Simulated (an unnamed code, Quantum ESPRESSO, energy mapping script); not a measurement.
# CrSe2 in the CdI2 structure: exchange couplings from total energies, part 2 of 3

Aim: the exchange couplings of CrSe2 in the CdI2 structure from the energies of a few collinear orders, and the ordering temperature that they give.

PBE with U = 3.85 eV on Cr d, ortho-atomic projectors; plane waves, U on orthogonalised atomic orbitals unless named otherwise, collinear spin, no spin–orbit coupling.

So far. Step 3 (Run 1 (parallel; cell A, 6 atoms)): The run ends ferromagnetic.

**4. Compensated +− start in cell A (6 atoms)**

Level of this step: PBE with U = 3.85 eV on Cr d, ortho-atomic projectors, GBRV potentials (Quantum ESPRESSO).

This order reverses 4 of the 6 neighbours at 3.53 Å, 0 of the 2 neighbours at 5.31 Å and 4 of the 6 neighbours at 6.11 Å, counted for an average magnetic atom.

pw.in

```
&control
  calculation = 'scf'
  prefix = 'pw'
  outdir = './tmp/'
  pseudo_dir = './pseudo/'
  verbosity = 'low'
/
&system
  ibrav = 0
  nat = 6
  ntyp = 3
  ecutwfc = 45
  ecutrho = 360
  nbnd = 38
  occupations = 'smearing'
  smearing = 'fd'
  degauss = 0.00367493
  nspin = 2
  starting_magnetization(1) = 0.2143
  starting_magnetization(2) = -0.2143
/
&electrons
  conv_thr = 1.5e-08
  electron_maxstep = 120
  mixing_beta = 0.3
  mixing_mode = 'plain'
/
ATOMIC_SPECIES
  Cr1 51.9961 Cr.upf
  Cr2 51.9961 Cr.upf
  Se 78.9710 Se.upf
CELL_PARAMETERS angstrom
  -3.52805220 0.00000000 0.00000000
  0.00000000 0.00000000 -5.30832437
  0.00000000 -6.11076566 0.00000000
ATOMIC_POSITIONS crystal
  Cr1 0.50000000 0.00000000 0.50000000
  Cr2 0.00000000 0.00000000 0.00000000
  Se 0.50000000 0.73059478 0.16666667
  Se 0.00000000 0.73059478 0.66666667
  Se 0.00000000 0.26940522 0.33333333
  Se 0.50000000 0.26940522 0.83333333
K_POINTS automatic
  8 6 5 0 0 0
HUBBARD {ortho-atomic}
U Cr1-3d 3.85
U Cr2-3d 3.85
```

Run with:

```sh
OMP_NUM_THREADS=1 mpirun -n 4 pw.x -nk 4 -in pw.in > pw.out
```

The log of the run:

```text
[banner, memory and clock lines left out]
Program PWSCF v.7.5 starts
[...]
unit-cell volume          =     772.2976 (a.u.)^3
     number of atoms/cell      =            6
[...]
number of electrons       =        52.00
     number of Kohn-Sham states=           38
     kinetic-energy cutoff     =      45.0000  Ry
     charge density cutoff     =     360.0000  Ry
     scf convergence threshold =      1.5E-08
[...]
Exchange-correlation= SLA  PW   PBE  PBE
[...]
Hubbard projectors: ortho-atomic
     Hubbard parameters of DFT+U (Dudarev formulation) in eV:
[...]
atomic species   magnetization
[...]
4 Sym. Ops., with inversion, found
[...]
number of k points=    80  Fermi-Dirac smearing, width (Ry)=  0.0037
[...]
Number of occupied Hubbard levels =    6.8000
     Atomic wfc used for Hubbard projectors are orthogonalized
[...]
iteration #  1     ecut=    45.00 Ry     beta= 0.30
[...]
Number of occupied Hubbard levels =    7.5395
[...]
total energy              =    -524.83661267 Ry
     estimated scf accuracy    <       1.23270908 Ry
     total magnetization       =     0.00 Bohr mag/cell
     absolute magnetization    =     6.17 Bohr mag/cell
     iteration #  2     ecut=    45.00 Ry     beta= 0.30
[...]
total energy              =    -525.03431383 Ry
     estimated scf accuracy    <       1.40447009 Ry
     total magnetization       =     0.00 Bohr mag/cell
     absolute magnetization    =     7.39 Bohr mag/cell
     iteration #  3     ecut=    45.00 Ry     beta= 0.30
[...]
total energy              =    -525.18882032 Ry
     estimated scf accuracy    <       0.06003700 Ry
     total magnetization       =     0.00 Bohr mag/cell
     absolute magnetization    =     7.05 Bohr mag/cell
[...]
total energy              =    -525.21535834 Ry
[...]
iteration # 12     ecut=    45.00 Ry     beta= 0.30
[...]
total energy              =    -525.21535866 Ry
     estimated scf accuracy    <       0.00000006 Ry
     total magnetization       =    -0.00 Bohr mag/cell
     absolute magnetization    =     7.43 Bohr mag/cell
     iteration # 13     ecut=    45.00 Ry     beta= 0.30
[...]
Magnetic moment per site  (integrated on atomic sphere of radius R)
     atom   1 (R=0.291)  charge= 12.1144  magn=  3.0160
     atom   2 (R=0.291)  charge= 12.1144  magn= -3.0160
     atom   3 (R=0.291)  charge=  3.7012  magn=  0.0698
     atom   4 (R=0.291)  charge=  3.7011  magn= -0.0698
     atom   5 (R=0.291)  charge=  3.7011  magn= -0.0698
     atom   6 (R=0.291)  charge=  3.7012  magn=  0.0698
     End of self-consistent calculation
     =================== HUBBARD OCCUPATIONS ===================
     ------------------------ ATOM    1 ------------------------
     Tr[ns(  1)] (up, down, total) =   3.94382  0.56484  4.50867
     Atomic magnetic moment for atom   1 =   3.37898
     SPIN  1
     eigenvalues:
       0.532  0.539  0.951  0.959  0.963
     eigenvectors (columns):
       0.000 -0.033 -0.979 -0.000 -0.200
      -0.821 -0.000 -0.000 -0.572  0.000
[...]
occupation matrix ns (before diag.):
[...]
SPIN  2
     eigenvalues:
[...]
eigenvectors (columns):
[...]
occupation matrix ns (before diag.):
[...]
------------------------ ATOM    2 ------------------------
     Tr[ns(  2)] (up, down, total) =   0.56484  3.94382  4.50866
     Atomic magnetic moment for atom   2 =  -3.37898
     SPIN  1
     eigenvalues:
[...]
eigenvectors (columns):
[...]
occupation matrix ns (before diag.):
[...]
SPIN  2
     eigenvalues:
[...]
eigenvectors (columns):
[...]
occupation matrix ns (before diag.):
[...]
-0.010  0.000 -0.197  0.827 -0.000
       0.000 -0.200  0.000 -0.000  0.819
     Number of occupied Hubbard levels =    9.0173
     Number of k-points >= 100: set verbosity='high' to print the bands.
     the Fermi energy is     8.9049 ev
!    total energy              =    -525.21535879 Ry
     estimated scf accuracy    <       0.00000001 Ry
     smearing contrib. (-TS)   =      -0.00174537 Ry
     internal energy E=F+TS    =    -525.21361342 Ry
     The total energy is F=E-TS. E is the sum of the following terms:
     one-electron contribution =    -245.79293551 Ry
     hartree contribution      =     144.40971644 Ry
     xc contribution           =    -164.19748533 Ry
     ewald contribution        =    -259.93878683 Ry
     Hubbard energy            =       0.30587781 Ry
     total magnetization       =     0.00 Bohr mag/cell
     absolute magnetization    =     7.43 Bohr mag/cell
     convergence has been achieved in  13 iterations
```

Spin moment in the sphere by atom:

| atom | spin moment in the sphere (μB) |
| --- | --- |
| Cr1 | 3.02 |
| Cr2 | -3.02 |
| Se3 | 0.07 |
| Se4 | -0.07 |
| Se5 | -0.07 |
| Se6 | 0.07 |

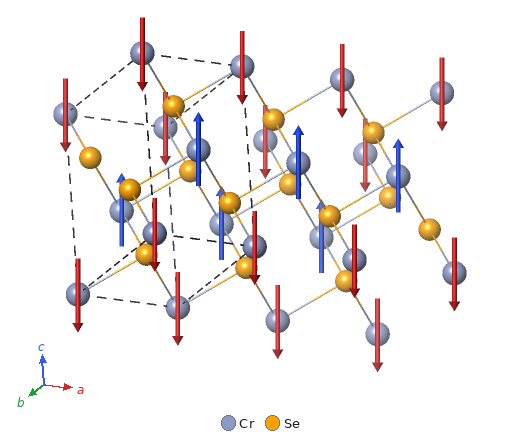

Spin moment in the sphere as arrows, the longest 3.02 μB. Up and down stand for the sign. Arrows give size and sign along the axis of quantisation, drawn up and down the page. The two directions have two colours. 3×1×1 cells are drawn. Some periodic images of atoms are drawn too.

The run ends antiferromagnetic, 59.07 meV a magnetic atom above the parallel order of its cell (energies taken at zero occupation width, not the printed F).

**5. Parallel start in cell B (6 atoms)**

A new cell needs its own zero of energy.

This run holds the same structure in another cell (b 5.308 → 3.528 Å, c 6.111 → 10.617 Å, γ 90.0 → 120.0°).

pw.in

```
&control
  calculation = 'scf'
  prefix = 'pw'
  outdir = './tmp/'
  pseudo_dir = './pseudo/'
  verbosity = 'low'
/
&system
  ibrav = 0
  nat = 6
  ntyp = 2
  ecutwfc = 45
  ecutrho = 360
  nbnd = 41
  occupations = 'smearing'
  smearing = 'fd'
  degauss = 0.00367493
  nspin = 2
  starting_magnetization(1) = 0.2143
/
&electrons
  conv_thr = 1.5e-08
  electron_maxstep = 120
  mixing_beta = 0.3
  mixing_mode = 'plain'
/
ATOMIC_SPECIES
  Cr 51.9961 Cr.upf
  Se 78.9710 Se.upf
CELL_PARAMETERS angstrom
  3.52805220 0.00000000 0.00000000
  -1.76402610 3.05538283 0.00000000
  0.00000000 0.00000000 10.61664873
ATOMIC_POSITIONS crystal
  Cr 0.00000000 0.00000000 0.00000000
  Cr 0.00000000 0.00000000 0.50000000
  Se 0.33333333 0.66666667 0.13470261
  Se 0.33333333 0.66666667 0.63470261
  Se 0.66666667 0.33333333 0.36529739
  Se 0.66666667 0.33333333 0.86529739
K_POINTS automatic
  10 10 3 0 0 0
HUBBARD {ortho-atomic}
U Cr-3d 3.85
```

The log of the run:

```text
[banner, memory and clock lines left out]
Program PWSCF v.7.5 starts
[...]
unit-cell volume          =     772.2976 (a.u.)^3
     number of atoms/cell      =            6
[...]
number of electrons       =        52.00
     number of Kohn-Sham states=           41
     kinetic-energy cutoff     =      45.0000  Ry
     charge density cutoff     =     360.0000  Ry
[...]
The total energy is F=E-TS. E is the sum of the following terms:
     one-electron contribution =    -245.87015432 Ry
     hartree contribution      =     144.49052655 Ry
     xc contribution           =    -164.21135172 Ry
     ewald contribution        =    -259.93878696 Ry
     Hubbard energy            =       0.30775633 Ry
     total magnetization       =     5.23 Bohr mag/cell
     absolute magnetization    =     8.12 Bohr mag/cell
     convergence has been achieved in  15 iterations
[key lines of the parts left out:]
!    total energy              =    -525.22374040 Ry
the Fermi energy is     8.8450 ev
```

The run ends ferromagnetic. For each magnetic atom its energy differs from the parallel run of the first cell by 2.00 meV, an error that one common reference would have brought in.

**6. Compensated +− start in cell B (6 atoms)**

This order reverses 0 of the 6 neighbours at 3.53 Å, 2 of the 2 neighbours at 5.31 Å and 0 of the 6 neighbours at 6.11 Å, counted for an average magnetic atom.

Edit pw.in of step 5 so:

```diff
@@ -10,6 +10,6 @@
   nat = 6
-  ntyp = 2
+  ntyp = 3
   ecutwfc = 45
   ecutrho = 360
-  nbnd = 41
+  nbnd = 38
   occupations = 'smearing'
@@ -19,2 +19,3 @@
   starting_magnetization(1) = 0.2143
+  starting_magnetization(2) = -0.2143
 /
@@ -27,3 +28,4 @@
 ATOMIC_SPECIES
-  Cr 51.9961 Cr.upf
+  Cr1 51.9961 Cr.upf
+  Cr2 51.9961 Cr.upf
   Se 78.9710 Se.upf
@@ -34,4 +36,4 @@
 ATOMIC_POSITIONS crystal
-  Cr 0.00000000 0.00000000 0.00000000
-  Cr 0.00000000 0.00000000 0.50000000
+  Cr1 0.00000000 0.00000000 0.00000000
+  Cr2 0.00000000 0.00000000 0.50000000
   Se 0.33333333 0.66666667 0.13470261
@@ -43,2 +45,3 @@
 HUBBARD {ortho-atomic}
-U Cr-3d 3.85
+U Cr1-3d 3.85
+U Cr2-3d 3.85
```

The log of the run:

```text
[banner, memory and clock lines left out]
Program PWSCF v.7.5 starts
[...]
unit-cell volume          =     772.2976 (a.u.)^3
     number of atoms/cell      =            6
[...]
number of electrons       =        52.00
     number of Kohn-Sham states=           38
     kinetic-energy cutoff     =      45.0000  Ry
     charge density cutoff     =     360.0000  Ry
[...]
The total energy is F=E-TS. E is the sum of the following terms:
     one-electron contribution =    -245.94285895 Ry
     hartree contribution      =     144.59983020 Ry
     xc contribution           =    -164.24150421 Ry
     ewald contribution        =    -259.93878696 Ry
     Hubbard energy            =       0.29829915 Ry
     total magnetization       =     0.00 Bohr mag/cell
     absolute magnetization    =     8.32 Bohr mag/cell
     convergence has been achieved in  15 iterations
[key lines of the parts left out:]
!    total energy              =    -525.22697486 Ry
the Fermi energy is     8.9037 ev
```

The run ends antiferromagnetic, 21.24 meV a magnetic atom below the parallel order of its cell (energies taken at zero occupation width, not the printed F).

**7. Parallel start in cell C (9 atoms)**

A new cell needs its own zero of energy.

pw.in

```
&control
  calculation = 'scf'
  prefix = 'pw'
  outdir = './tmp/'
  pseudo_dir = './pseudo/'
  verbosity = 'low'
/
&system
  ibrav = 0
  nat = 9
  ntyp = 2
  ecutwfc = 45
  ecutrho = 360
  nbnd = 60
  occupations = 'smearing'
  smearing = 'fd'
  degauss = 0.00367493
  nspin = 2
  starting_magnetization(1) = 0.2143
/
&electrons
  conv_thr = 2.2e-08
  electron_maxstep = 120
  mixing_beta = 0.3
  mixing_mode = 'plain'
/
ATOMIC_SPECIES
  Cr 51.9961 Cr.upf
  Se 78.9710 Se.upf
CELL_PARAMETERS angstrom
  0.00000000 0.00000000 -5.30832437
  0.00000000 6.11076566 0.00000000
  5.29207830 -3.05538283 0.00000000
ATOMIC_POSITIONS crystal
  Cr 0.00000000 0.00000000 0.00000000
  Cr 0.00000000 0.33333333 0.66666667
  Cr 0.00000000 0.66666667 0.33333333
  Se 0.73059478 0.33333333 0.00000000
  Se 0.73059478 0.66666667 0.66666667
  Se 0.73059478 0.00000000 0.33333333
  Se 0.26940522 0.33333333 0.33333333
  Se 0.26940522 0.66666667 0.00000000
  Se 0.26940522 0.00000000 0.66666667
K_POINTS automatic
  6 6 6 0 0 0
HUBBARD {ortho-atomic}
U Cr-3d 3.85
```

The log of the run:

```text
[banner, memory and clock lines left out]
Program PWSCF v.7.5 starts
[...]
unit-cell volume          =    1158.4464 (a.u.)^3
     number of atoms/cell      =            9
[...]
number of electrons       =        78.00
     number of Kohn-Sham states=           60
     kinetic-energy cutoff     =      45.0000  Ry
     charge density cutoff     =     360.0000  Ry
[...]
The total energy is F=E-TS. E is the sum of the following terms:
     one-electron contribution =    -368.80216456 Ry
     hartree contribution      =     216.73185505 Ry
     xc contribution           =    -246.31636160 Ry
     ewald contribution        =    -389.90818025 Ry
     Hubbard energy            =       0.46216436 Ry
     total magnetization       =     7.80 Bohr mag/cell
     absolute magnetization    =    12.20 Bohr mag/cell
     convergence has been achieved in  14 iterations
[key lines of the parts left out:]
!    total energy              =    -787.83543579 Ry
the Fermi energy is     8.8352 ev
```

The run ends ferromagnetic. For each magnetic atom its energy differs from the parallel run of the first cell by 3.14 meV, an error that one common reference would have brought in.

**8. Order 6: uncompensated ++−, cell C of 9 atoms**

This order reverses 4 of the 6 neighbours at 3.53 Å, 0 of the 2 neighbours at 5.31 Å and 0 of the 6 neighbours at 6.11 Å, counted for an average magnetic atom.

Edit pw.in of step 7 so:

```diff
@@ -10,6 +10,6 @@
   nat = 9
-  ntyp = 2
+  ntyp = 3
   ecutwfc = 45
   ecutrho = 360
-  nbnd = 60
+  nbnd = 57
   occupations = 'smearing'
@@ -19,2 +19,3 @@
   starting_magnetization(1) = 0.2143
+  starting_magnetization(2) = -0.2143
 /
@@ -27,3 +28,4 @@
 ATOMIC_SPECIES
-  Cr 51.9961 Cr.upf
+  Cr1 51.9961 Cr.upf
+  Cr2 51.9961 Cr.upf
   Se 78.9710 Se.upf
@@ -34,5 +36,5 @@
 ATOMIC_POSITIONS crystal
-  Cr 0.00000000 0.00000000 0.00000000
-  Cr 0.00000000 0.33333333 0.66666667
-  Cr 0.00000000 0.66666667 0.33333333
+  Cr1 0.00000000 0.00000000 0.00000000
+  Cr1 0.00000000 0.33333333 0.66666667
+  Cr2 0.00000000 0.66666667 0.33333333
   Se 0.73059478 0.33333333 0.00000000
@@ -46,2 +48,3 @@
 HUBBARD {ortho-atomic}
-U Cr-3d 3.85
+U Cr1-3d 3.85
+U Cr2-3d 3.85
```

The log of the run:

```text
[banner, memory and clock lines left out]
Program PWSCF v.7.5 starts
[...]
unit-cell volume          =    1158.4464 (a.u.)^3
     number of atoms/cell      =            9
[...]
number of electrons       =        78.00
     number of Kohn-Sham states=           57
     kinetic-energy cutoff     =      45.0000  Ry
     charge density cutoff     =     360.0000  Ry
[...]
The total energy is F=E-TS. E is the sum of the following terms:
     one-electron contribution =    -368.65116955 Ry
     hartree contribution      =     216.56229424 Ry
     xc contribution           =    -246.28117368 Ry
     ewald contribution        =    -389.90818025 Ry
     Hubbard energy            =       0.46301250 Ry
     total magnetization       =     2.61 Bohr mag/cell
     absolute magnetization    =    10.97 Bohr mag/cell
     convergence has been achieved in  14 iterations
[key lines of the parts left out:]
!    total energy              =    -787.81831623 Ry
the Fermi energy is     8.8655 ev
```

The run ends ferrimagnetic, 78.44 meV a magnetic atom above the parallel order of its cell (energies taken at zero occupation width, not the printed F).

[end of part 2 of 3]

[Logs and program files are shortened in this print: banners, set-up blocks, solver, clock and traceback lines can be left out without a mark of their own.]

[Logs are printed without paths, hosts, clocks, repeated set-up lines and the standing remarks that a program may print on its own settings, such as how far it seeks lower states.]

[Hosts, paths, dates, database ids (printed as entryN), source tags and the programs' standing remarks are cut or masked in the printed files.]

[Where a cell is said to come from a database of computed structures, the database is the Materials Project.]
